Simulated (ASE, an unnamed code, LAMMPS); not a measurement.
## Structural relaxation of 60-degree dislocation dipole in a C-Si solid solution (shuffle set) (144 atoms)

How does 60-degree dislocation dipole in a C-Si solid solution (shuffle set) (144 atoms) relax, and what do bonds, charges and levels look like afterwards?

Method: Kohn-Sham DFT, PBE, PAW (set soft_2), plane waves, in the unnamed code.

### 1. The structure

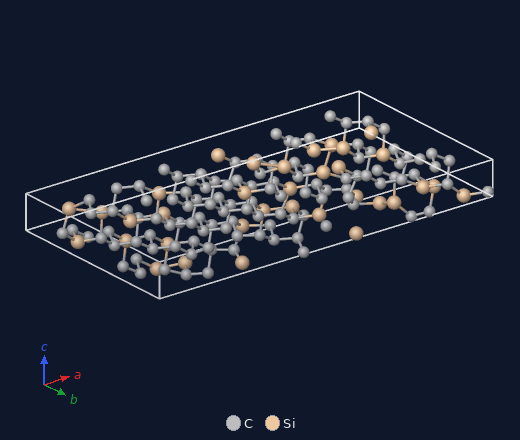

Start, viewed from a free direction; carbon light grey, silicon light orange. Bonds to atoms that aren't drawn are left out. Some periodic images of atoms are drawn too.

The cell holds 144 atoms: 112 C and 32 Si. Cell: a = 29.266 Å, b = 13.868 Å, c = 2.816 Å, α = 92.9°, β = 90.0°, γ = 85.0°. It derives from C and Si. Diamond-structure C lattice (a = 3.9826 Å, the value set for the mixture), x, y, z along [11-2], [111], [1-10], 6 x 2 x 1 period; two opposite 60-degree dislocations along z, half a cell apart on one glide plane, laid by the isotropic elastic field summed over images, cell tilted by half the Burgers vector; 32 of 144 C sites given to Si at random (lattice constant by Vegard's rule between C and Si); minimised with a classical potential.

What the set-up can't give: The cell is under 6 Å thick along one periodic direction, so every atom has periodic images of itself close by, which move with it and show among its neighbours and in g(r). The host structure and its lattice constant were typed by rule, without a check against the phase diagram.

### 2. How the cell was made

A minimisation with a classical potential prepares the built cell.

This step: classical potential: Tersoff form (Erhart and Albe, Phys. Rev. B 71, 035211 (2005)) (LAMMPS stable Jul 2025 - Update 4).

Input file in.lammps:

```
units metal
atom_style atomic
boundary p p p
atom_modify map array
read_data structure.data
pair_style tersoff
pair_coeff * * SiC_Erhart-Albe.tersoff C Si
thermo_style custom step temp pe press lx ly lz fmax
thermo 200
min_style cg
minimize 0 1e-4 3000 30000
write_data relaxed.data nocoeff
```

Run with:

```
$ lmp -in in.lammps -log log.lammps -screen none -nocite
```

Numbers of over 12 decimals in the logs are rounded to 6 here.

The log of the run:

```text
LAMMPS (22 Jul 2025 - Update 4)
  144 atoms
   Step          Temp          PotEng         Press            Lx             Ly             Lz            Fmax     
         0   0             -693.24578      1243591.7      29.266014      13.814082      2.8124641      40.9984      
       200   0             -884.9083       364097.07      29.266014      13.814082      2.8124641      0.15060569   
       400   0             -884.91219      364174.48      29.266014      13.814082      2.8124641      5.7835887e-05
       411   0             -884.91219      364174.55      29.266014      13.814082      2.8124641      2.2682164e-05
411 steps with 144 atoms
Minimization stats:
  Stopping criterion = force tolerance
  Energy initial, next-to-last, final = 
     -693.245780874641  -884.912189359848  -884.912189359942
  Force two-norm initial, final = 145.14006 8.8834952e-05
  Force max component initial, final = 40.9984 2.2682164e-05
  Iterations, force evaluations = 411 1342
```

### 3. Single point at the start

A single point comes first, to see the forces before anything moves.

Input file input.yaml:

```yaml
crystal:
  lattice:
    - [29.26601, 0.0, 0.0]
    - [1.2194, 13.81408, 0.0]
    - [0.0, -0.14352, 2.81246]
  atoms:
    - { symbol: C, position: [0.90437, 0.02191, 0.62721] }
    - { symbol: C, position: [0.90912, 0.13161, 0.63702] }
    - { symbol: C, position: [0.95543, 0.17706, 0.6287] }
    - { symbol: C, position: [0.95847, 0.29155, 0.634] }
    - { symbol: C, position: [0.81162, 0.99757, 0.11167] }
    - { symbol: Si, position: [0.81365, 0.12623, 0.14638] }
    - { symbol: Si, position: [0.87638, 0.18852, 0.15041] }
    - { symbol: C, position: [0.86807, 0.32892, 0.16456] }
    - { symbol: Si, position: [0.92829, 0.35959, 0.14428] }
    - { symbol: C, position: [0.92619, 0.48944, 0.15137] }
    - { symbol: C, position: [0.74169, 0.02329, 0.59946] }
    - { symbol: C, position: [0.73558, 0.13615, 0.63321] }
    - { symbol: C, position: [0.7802, 0.17816, 0.65679] }
    - { symbol: Si, position: [0.79291, 0.31099, 0.69044] }
    - { symbol: C, position: [0.84775, 0.37026, 0.66846] }
    - { symbol: C, position: [0.84163, 0.48192, 0.68174] }
    - { symbol: C, position: [0.89813, 0.5158, 0.66478] }
    - { symbol: C, position: [0.89469, 0.62432, 0.662] }
    - { symbol: C, position: [0.95397, 0.65855, 0.65316] }
    - { symbol: C, position: [0.96187, 0.77124, 0.65212] }
    - { symbol: Si, position: [0.66477, 0.04534, 0.06124] }
    - { symbol: C, position: [0.63217, 0.17673, 0.11384] }
    - { symbol: Si, position: [0.69795, 0.19306, 0.14694] }
    - { symbol: C, position: [0.68313, 0.3332, 0.18303] }
    - { symbol: Si, position: [0.74266, 0.37433, 0.20895] }
    - { symbol: C, position: [0.76005, 0.50153, 0.22389] }
    - { symbol: C, position: [0.81219, 0.52127, 0.19864] }
    - { symbol: C, position: [0.81027, 0.63403, 0.20045] }
    - { symbol: C, position: [0.86659, 0.65129, 0.18509] }
    - { symbol: Si, position: [0.87862, 0.78227, 0.18616] }
    - { symbol: C, position: [0.93982, 0.81185, 0.15373] }
    - { symbol: Si, position: [0.93335, 0.94974, 0.11644] }
    [... 106 atom lines left out ...]
    - { symbol: C, position: [0.03078, 0.65116, 0.14863] }
    - { symbol: C, position: [0.0391, 0.76098, 0.14237] }
    - { symbol: C, position: [0.09503, 0.80105, 0.16186] }
    - { symbol: C, position: [0.11802, 0.90609, 0.15536] }
    - { symbol: C, position: [0.01405, 0.79181, 0.65118] }
    - { symbol: Si, position: [0.02201, 0.92566, 0.6143] }
kpoints:
  mp_grid: { grid: [1, 1, 5] }
hamiltonian:
  xc: pbe
scf:
  occupations: { method: gaussian, width: 0.025 }
output:
  forces: true
```

Run with:

```
$ dft run input.yaml --threads 4 --pin off --max-ram 8192MiB --backend cpu --events-out ev --progress --plain --runs-dir out
```

The log of the run:

```text
Engine: dft, aarch64-unknown-linux-gnu
Pseudopotentials: kind: paw
Pseudopotential: C, paw, valence charge 4, recommended cutoff 420 eV (normal), C.paw
Pseudopotential: Si, paw, valence charge 4, recommended cutoff 420 eV (normal), Si.paw
Functional definition: PBE
  parameter kappa = 0.804
  parameter beta = 0.066725
  exchange = pbe_x(kappa = kappa, mu = beta*pi^2/3)
  correlation = pbe_c(beta = beta)
Crystal: 144 atoms, lattice volume = 1137.030 Å³
Basis set: ecut = 420 eV, 22287 PW (Γ), exchange–correlation on 400×192×40 points (8 copies of the dense FFT grid, shifted against one another)
Bands: 432, of which v1, the nominal top of the filled ones, is band 288 counted from 1 (287 counted from 0)
Symmetry: 1 space group operations
Space group: P1 (ITA 1), of the structure as read, at distance tolerance 1.0e-4 Å
k-points: 3 of 5 (time reversal used)
Non-local potential: C, projectors of the file, l = 0: 2, l = 1: 2, l = 2: 1
Non-local potential: Si, projectors of the file, l = 0: 2, l = 1: 2, l = 2: 2
PAW form: soft (Blöchl's): semilocal exchange-correlation on the pseudo side does not see the compensation charge
PAW one-centre angular grid: C, 110 points (default); XC on 64 Gauss nodes
PAW one-centre angular grid: Si, 110 points (default); XC on 64 Gauss nodes
Initial density: superposition of atomic densities (neutral atoms: chi_scale 0, normalization atom), corrected by the library's trained network
Initial wavefunctions: pseudopotential atomic-orbital guess
Functional: x = pbe(κ = 0.804, μ = 0.219515), c = pbe(β = 0.066725)
SCF iter   1: F=—  HF=-48345.576974 eV  |F-HF|=—  |Δ(HF+E_count)|=         —  Δρ=1.36e-2  dr2=1.32e1  ethr=1.77e-3  ⟨swp⟩=6.0  Hψ=5552  notcnv=0  defer=316
preconditioner: auto → Kerker (q_TF=auto, 2.436 Å⁻¹)  [metal: Δε(μ)=0.009 eV  Ē_g=13.213 eV  σ=0.025 eV  W_gap=0.21  n_scr=252 (ndim 8)  ℏωp=26.4 eV  f_vac=0.000  D(μ)=41.69/eV (n_scr^D=314)]
SCF iter   2: F=—  HF=-48344.927591 eV  |F-HF|=—  |Δ(HF+E_count)|=   6.49e-1  Δρ=7.55e-3  dr2=5.01e0  ethr=1.77e-3  ⟨swp⟩=1.0  Hψ=1491  notcnv=0  defer=328
SCF iter   3: F=—  HF=-48344.587882 eV  |F-HF|=—  |Δ(HF+E_count)|=   3.40e-1  Δρ=5.30e-3  dr2=7.01e0  ethr=8.70e-4  ⟨swp⟩=2.3  Hψ=899  notcnv=0  defer=348
SCF iter   4: F=—  HF=-48344.520711 eV  |F-HF|=—  |Δ(HF+E_count)|=   6.72e-2  Δρ=7.25e-3  dr2=3.26e0  ethr=8.70e-4  ⟨swp⟩=1.3  Hψ=1492  notcnv=0  defer=414
SCF iter   5: F=—  HF=-48344.527317 eV  |F-HF|=—  |Δ(HF+E_count)|=   6.61e-3  Δρ=4.79e-3  dr2=1.19e0  ethr=5.65e-4  ⟨swp⟩=2.0  Hψ=888  notcnv=0  defer=414
SCF iter   6: F=—  HF=-48344.480139 eV  |F-HF|=—  |Δ(HF+E_count)|=   4.72e-2  Δρ=3.79e-3  dr2=9.62e-1  ethr=2.06e-4  ⟨swp⟩=1.0  Hψ=1282  notcnv=0  defer=416
SCF iter   7: F=—  HF=-48344.447320 eV  |F-HF|=—  |Δ(HF+E_count)|=   3.28e-2  Δρ=2.99e-3  dr2=1.25e0  ethr=1.67e-4  ⟨swp⟩=1.0  Hψ=878  notcnv=0  defer=416
SCF iter   8: F=—  HF=-48344.430524 eV  |F-HF|=—  |Δ(HF+E_count)|=   1.68e-2  Δρ=2.30e-3  dr2=1.53e0  ethr=1.67e-4  ⟨swp⟩=1.7  Hψ=880  notcnv=0  defer=416
SCF iter   9: F=—  HF=-48344.424680 eV  |F-HF|=—  |Δ(HF+E_count)|=   5.84e-3  Δρ=8.84e-4  dr2=9.31e-2  ethr=1.67e-4  ⟨swp⟩=1.0  Hψ=878  notcnv=0  defer=416
SCF iter  10: F=—  HF=-48344.424669 eV  |F-HF|=—  |Δ(HF+E_count)|=   1.18e-5  Δρ=1.61e-3  dr2=4.74e-1  ethr=1.62e-5  ⟨swp⟩=2.0  Hψ=881  notcnv=0  defer=417
[...]
SCF iter  14: F=—  HF=-48344.421744 eV  |F-HF|=—  |Δ(HF+E_count)|=   1.42e-4  Δρ=2.61e-4  dr2=9.29e-3  ethr=2.43e-6  ⟨swp⟩=1.0  Hψ=878  notcnv=0  defer=417
SCF iter  15: F=—  HF=-48344.421659 eV  |F-HF|=—  |Δ(HF+E_count)|=   8.44e-5  Δρ=6.93e-5  dr2=9.75e-4  ethr=1.61e-6  ⟨swp⟩=1.0  Hψ=878  notcnv=0  defer=417
SCF iter  16: F=—  HF=-48344.421688 eV  |F-HF|=—  |Δ(HF+E_count)|=   2.84e-5  Δρ=4.89e-5  dr2=1.99e-4  ethr=1.69e-7  ⟨swp⟩=1.3  Hψ=1173  notcnv=0  defer=417
SCF iter  17: F=—  HF=-48344.421710 eV  |F-HF|=—  |Δ(HF+E_count)|=   2.23e-5  Δρ=1.92e-5  dr2=8.76e-5  ethr=3.46e-8  ⟨swp⟩=2.0  Hψ=1036  notcnv=0  defer=417
SCF iter  18: F=—  HF=-48344.421820 eV  |F-HF|=—  |Δ(HF+E_count)|=   1.10e-4  Δρ=1.69e-5  dr2=4.94e-5  ethr=1.52e-8  ⟨swp⟩=1.3  Hψ=1031  notcnv=0  defer=418
SCF iter  19: F=—  HF=-48344.421820 eV  |F-HF|=—  |Δ(HF+E_count)|=   5.61e-7  Δρ=4.87e-6  dr2=5.46e-6  ethr=8.57e-9  ⟨swp⟩=1.0  Hψ=878  notcnv=0  defer=418
SCF iter  20: F=—  HF=-48344.421819 eV  |F-HF|=—  |Δ(HF+E_count)|=   2.02e-7  Δρ=4.46e-6  dr2=2.43e-6  ethr=9.47e-10  ⟨swp⟩=2.0  Hψ=1392  notcnv=0  defer=418
SCF iter  21: F=—  HF=-48344.421819 eV  |F-HF|=—  |Δ(HF+E_count)|=   4.71e-8  Δρ=2.05e-6  dr2=1.34e-6  ethr=4.23e-10  ⟨swp⟩=1.0  Hψ=878  notcnv=0  defer=418
SCF iter  22: F=—  HF=-48344.421819 eV  |F-HF|=—  |Δ(HF+E_count)|=   1.85e-8  Δρ=2.23e-6  dr2=3.27e-7  ethr=2.32e-10  ⟨swp⟩=1.0  Hψ=878  notcnv=0  defer=418
SCF iter  23: F=-48344.421819 eV  HF=-48344.421819 eV  |F-HF|=3.93e-8  |Δ(HF+E_count)|=   6.02e-9  Δρ=5.46e-7  dr2=4.08e-8  ethr=1.74e-11  ⟨swp⟩=2.3  Hψ=2857  notcnv=0
SCF 1 converged in 23 iterations: F = -48344.421819 eV  dr2 = 4.08e-8
  greatest PAW one-centre occupation: 0.676 electrons in one spin orbital (limit 2), on the Si atom at site 104 (counted from 0), in its partial waves of l = 0
SCF converged after 23 iterations
Free energy (F): -48344.421819 eV
Harris-Foulkes:  -48344.421819 eV  (|F-HF|=3.93e-8)
Internal energy: -48344.402288 eV  (E = F + TS)
E sigma→0 (E₀):  -48344.412054 eV
Entropy (-TS):   -0.019531 eV (-0.136 meV/atom)
Fermi energy:    12.404843 eV
--- Per-component energies (eV) ---
  E_band       = 2074.222209
  E_kinetic    = 11444.033895
  E_local      = -14835.047906  (includes V_loc(G=0)·N_el)
  E_nonlocal   = 3797.016391
  E_hartree    = 5346.354321
  E_xc         = -7196.020834
  E_vxc        = -8235.279385  (∫ρ·V_xc dr)
  E_paw        = -27496.184336  (= ΣΔE_a)
  E_vpaw       = -789.200814  (= ΣTr[D̂ρ^β])
  E_aug_tail   = 0.001049  (compensation charges beyond the density's cutoff)
  E_ewald      = -19404.554868
  E_smearing   = -0.019531  (= −TS)
  E_closure    = -0.000000  (closes the sum)
  Σ components = -48344.421819   (vs F -48344.421819, Δ=0.00e0)
--- Forces (eV/Å), atoms counted from 1 ---
  atom   1  C     -0.52600830    -2.98629856    -0.25866220
  atom   2  C      0.21336029     1.24757554     0.14260076
  atom   3  C      1.51378177    -0.31309427    -0.09625406
  atom   4  C     -1.82259401     0.37892952     0.03774522
  atom   5  C      2.37724557     0.30054957     0.50693411
  atom   6  Si    -1.55380726    -0.09009498    -0.17958402
  atom   7  Si     1.49754788     1.16272321    -0.13827379
  atom   8  C      2.07986619    -0.54614592    -0.10487090
  atom   9  Si    -0.67034419    -3.33052896     0.12586093
  atom  10  C      0.53681740    -2.46790216    -0.26640619
  atom  11  C     -0.91317008     0.41681492     0.38546532
  atom  12  C     -1.84898429     0.48654126    -0.11971460
  atom  13  C      1.28095405     0.26591047     0.14948470
  atom  14  Si    -0.80591132    -1.93311928    -0.17297273
[...]
atom 143  C     -0.68903400     2.62324219    -0.11371055
  atom 144  Si    -2.12476559    -0.02479747     0.27510649
  max |Σ_I F_I| component: 8.54e-5 eV/Å
```

Wall time 3.6 min (4 threads of Arm Neoverse V1, shared host); peak memory 5.5 GiB; 14 min of CPU time.

The column dr2 measures how far the density is from self-consistency, as an energy; F and HF (Harris–Foulkes) agree once it is small.

The run gave:

```
free energy            : -48344.4218 eV
free energy per atom   : -335.7252 eV/atom
SCF cycles             : 23
r.m.s. force component : 1.002 eV/Å
longest force          : 4.476 eV/Å
Fermi energy           : 12.4 eV
```

The r.m.s. force component of 1.0 eV/Å sets the starting point.

Length of the force by element:

```
element  coordination  atoms  mean length of the force (eV/Å)  spread   least  most
      C           all    112                             1.38   0.832  0.0968  4.14
     Si           all     32                             1.92    0.87   0.565  4.48
```

(Part 1 of 3 ends here.)

[Logs are printed without paths, hosts, clocks, repeated set-up lines and the standing remarks that a program may print on its own settings, such as how far it seeks lower states.]

[Hosts, paths, dates, database ids (printed as entryN), source tags and the programs' standing remarks are cut or masked in the printed files.]
